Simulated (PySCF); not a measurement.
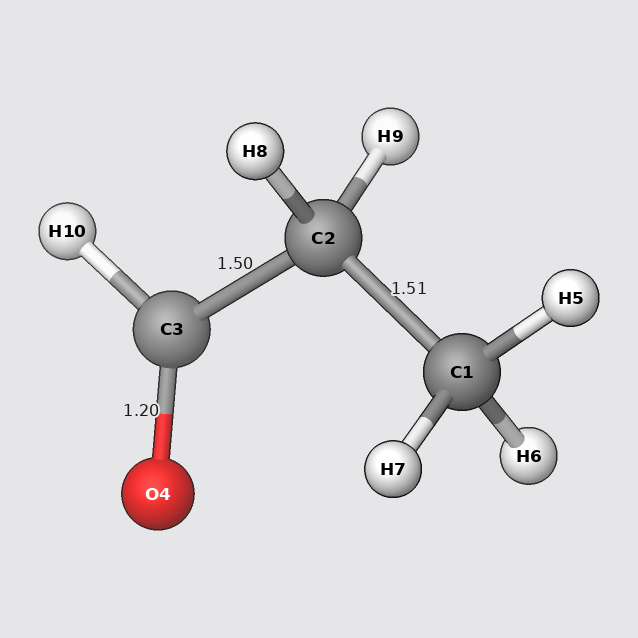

Bond lengths are marked in Å; every bond is drawn as one stick. The computed structure is the end point of a PBE0-D3(BJ)/def2-SVP optimisation. No frequency run is at hand to confirm it as a minimum.

Q: Assign a bond order to each marked bond.

A: C1–C2 single; C2–C3 single; C3–O4 double.

Q: Give the structure as SMILES.

A: CCC=O

Cost: the PBE0-D3(BJ)/def2-SVP geometry optimisation behind this (10 atoms in its input) took 11 s of wall time on one thread (processor not recorded).
